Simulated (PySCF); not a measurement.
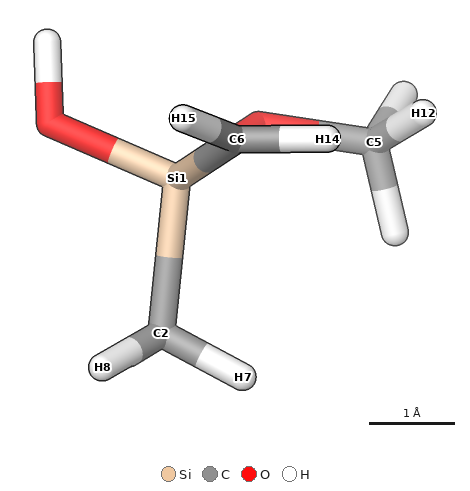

*The structure as given in the input (stick view, seen at a tilt; atoms are numbered from 1 in the order of the input).*

Bond lengths as drawn: C–H 1.10 to 1.11 Å, C–O 1.39 Å, C–Si 1.85 to 1.86 Å, H–O 0.96 Å and O–Si 1.66 to 1.67 Å.

## Run report: C$_{3}$H$_{9}$O$_{2}$Si, EPR calculation

The run: EPR calculation of C$_{3}$H$_{9}$O$_{2}$Si, multiplicity 2. Method and program: UKS B3LYP, IGLO-III on C O Si, pcH-1 on H, non-relativistic, mean-field spin-orbit, GIAO (PySCF 2.14.0).

Log
```
UKS, coarse grid
  cycle   1  E = -559.66276378  |g| = 7.77e-01
  cycle   2  E = -559.24325444  |g| = 1.31e+00
  cycle   3  E = -559.86998006  |g| = 1.31e-01
  cycle   4  E = -559.87637568  |g| = 5.20e-02
  cycle   5  E = -559.87757166  |g| = 1.31e-02
  cycle   6  E = -559.87762137  |g| = 5.79e-03
  cycle   7  E = -559.87763389  |g| = 1.27e-03
  cycle   8  E = -559.87763543  |g| = 6.65e-04
UKS, final grid
  cycle   1  E = -559.87761576  |g| = 8.51e-04
  cycle   2  E = -559.87761546  |g| = 1.23e-03
  cycle   3  E = -559.87761609  |g| = 1.20e-04
  cycle   4  E = -559.87761610  |g| = 3.15e-05
  cycle   5  E = -559.87761610  |g| = 1.60e-05
E = -559.87761610 Eh   <S^2> = 0.7534 (exact 0.7500)
g shifts (ppm)      1          2          3
  rmc          -127       -127       -127
  gc              3         25         31
  oz_so          71        302        654
  total         -53        200        558
hyperfine (MHz)  atom isotope    a_iso     a_fc   dipolar eigenvalues
    0  29Si      42.04      42.10     -1.77     -0.37      2.13
    1   13C      16.91      16.91     -2.10     -2.05      4.16
    2   17O      -0.87      -0.87     -2.90      1.34      1.56
    3   17O      -6.23      -6.23     -4.21      2.06      2.15
    4   13C      -0.40      -0.40     -0.47     -0.39      0.86
    5   13C      73.99      74.16    -74.48    -74.24    148.71
    6    1H      -0.10      -0.10     -2.91     -1.57      4.48
    7    1H       0.10       0.10     -2.91     -1.56      4.47
    8    1H      18.47      18.47     -1.81     -0.93      2.74
    9    1H      -0.48      -0.48     -2.96     -1.77      4.72
   10    1H       0.67       0.67     -0.92     -0.91      1.83
   11    1H       0.52       0.52     -2.44     -2.22      4.65
   12    1H      -0.03      -0.03     -1.25     -1.18      2.43
   13    1H     -57.30     -57.31    -36.23     -0.71     36.94
   14    1H     -57.57     -57.58    -36.22     -0.67     36.89
```

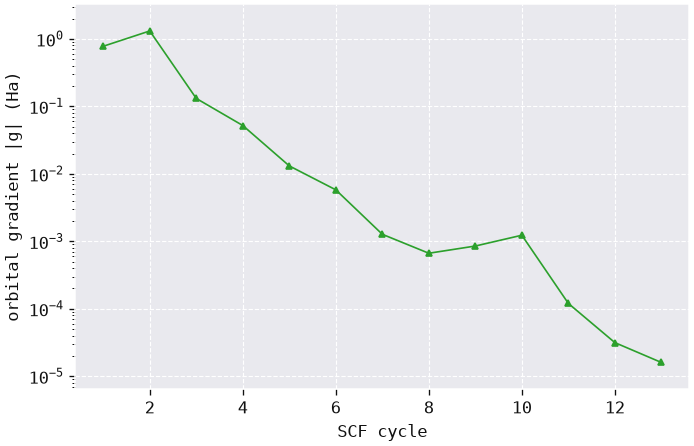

*Convergence of the self-consistent field: orbital gradient |g| against the SCF cycle.*

All cycles printed in the log are drawn one after another.

This output came from the following input.

Input file
```
{"job": {"kind": "epr"}, "charge": 0, "multiplicity": 2}
Si     0.427119     0.130083     0.578619
C      1.449554    -1.157141    -0.292851
O      0.892531     0.106761     2.170040
O     -1.192658    -0.269933     0.546540
C     -2.017766    -0.284417    -0.576865
C      0.646008     1.818147    -0.152785
H      1.207023    -1.201446    -1.366016
H      2.523256    -0.932873    -0.199736
H      1.264108    -2.149243     0.146942
H      0.345387     0.618622     2.772575
H     -3.035827    -0.574532    -0.272852
H     -2.085813     0.706878    -1.064130
H     -1.678250    -1.011164    -1.339297
H      0.097802     2.178026    -1.031529
H      1.381442     2.532188     0.235636
```

The first line tells a small driver script what to run in PySCF; the rest is the geometry in Å.

Launched with:
```bash
OMP_NUM_THREADS=1 python <driver script> task.json out
```

Results in brief

```json
{"quantity": "outcome", "value": "converged"}
{"quantity": "total energy", "value": "−559.877616 hartree"}
{"quantity": "⟨S²⟩", "value": "0.753"}
{"quantity": "isotropic g", "value": "2.0026"}
{"quantity": "hardware", "value": "1 CPU thread, shared host"}
{"quantity": "wall time", "value": "73 s"}
{"quantity": "peak memory", "value": "1.1 GiB"}
```

Hardware used: one thread of Arm Neoverse V2. The machine was shared with other jobs.
